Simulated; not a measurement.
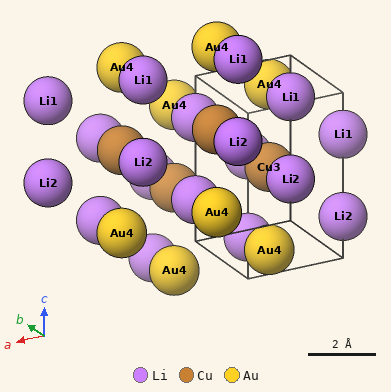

This is the input geometry for a relaxation of crystalline Li₂CuAu (a generated structure, set up in P4/mmm). The picture is a spheres-only view of the cell of the calculation, repeated 2 × 2 × 1 with one cell outlined, seen from a free direction.

Case: cell and atoms relaxed tightly for response.

Computed with DFT PBE, scalar-relativistic, plane waves, PAW.

Input file:
```yaml
crystal:
  lattice:
    - [3.2522567243, 0.0, 0.0]
    - [0.0, 3.2522567243, 0.0]
    - [0.0, 0.0, 5.3955776007]
  atoms:
    - { symbol: Li, position: [0.0, 0.0, 0.7483711558] }
    - { symbol: Li, position: [0.0, 0.0, 0.2516288442] }
    - { symbol: Cu, position: [0.5, 0.5, 0.5] }
    - { symbol: Au, position: [0.5, 0.5, 0.0] }
basis:
  ecutwfc: 420
kpoints:
  mp_grid: { grid: [14, 14, 8] }
hamiltonian:
  xc: pbe
scf:
  occupations: { method: fermi_dirac, width: 0.15 }
output:
  forces: true
  stress: true
  eigenvalues: true
relax:
  adjacent_minimum: "off"
  f_tol: 0.001
  max_steps: 60
  cell: { stress_tol: 0.01 }
```

**Predict the outcome.**

Over 4 accepted moves (5 points after the start) the energy falls by 0.2 meV per atom. The largest force component goes from 0.0029 to under 0.0001 eV/Å. Pressure: 0.16 GPa at the start and 0.00 GPa at the end. The SCF was repeated once at an unchanged geometry on a basis and grid sized afresh for the cell, which shifted the energy by less than 0.05 meV per atom at most. No atom moves by more than 0.005 Å relative to the cell. The drawn cell changes at constant volume: a = b 3.252 → 3.238 Å (−0.4 %), c 5.396 → 5.444 Å (+0.9 %). Among the contacts that change: Li1–Li2 2.715 → 2.743 Å, Cu3–Au4 2.698 → 2.722 Å, Li1–Li2 (another image) 2.680 → 2.701 Å. The space group stays P4/mmm (No. 123). The run took of the order of 90 core-seconds on a shared host.

Final geometry:

```xyz
4
Lattice="3.2384 0.0000 0.0000 0.0000 3.2384 0.0000 0.0000 0.0000 5.4438" Properties=species:S:1:pos:R:3 pbc="T T T"
Li    3.2384    3.2384    4.0721
Li    3.2384    3.2384    1.3716
Cu    1.6192    1.6192    2.7219
Au    1.6192    1.6192    5.4438
```

After the run, drawn alike:

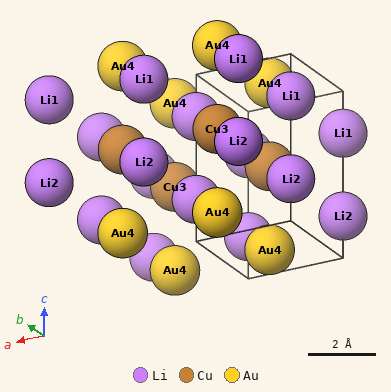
